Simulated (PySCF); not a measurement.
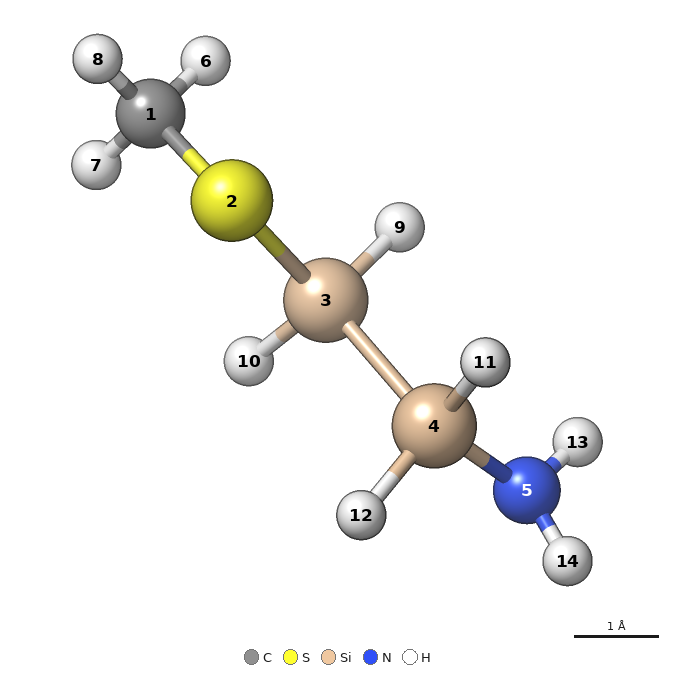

Computed geometry: PBE0-D3(BJ)/def2-SVP optimisation. No frequency run is at hand to confirm it as a minimum.

Q: What is the geometry at Si3?

A: Si3 has 4 neighbours (S2 at 2.15, Si4 at 2.34, H9 at 1.50, H10 at 1.50 Å); the arrangement is tetrahedral.

Q: What is the geometry at Si4?

A: Si4 has 4 neighbours (Si3 at 2.34, N5 at 1.74, H11 at 1.50, H12 at 1.49 Å); the arrangement is tetrahedral.

Q: Describe the coordination of atom 1.

A: C1 has 4 neighbours (S2 at 1.82, H6 at 1.10, H7 at 1.10, H8 at 1.10 Å); the arrangement is tetrahedral.

Q: Describe the coordination of atom 2.

A: S2 has 2 neighbours (C1 at 1.82, Si3 at 2.15 Å); the arrangement is bent.

Q: What is the dihedral angle S2–Si3–Si4–N5?

A: 170° in size, that is anti.

Cost: the PBE0-D3(BJ)/def2-SVP geometry optimisation behind this (14 atoms in its input) took 52 s of wall time on one thread of Arm Neoverse V1, with a peak memory of 0.52 GiB. The host was shared with other jobs.
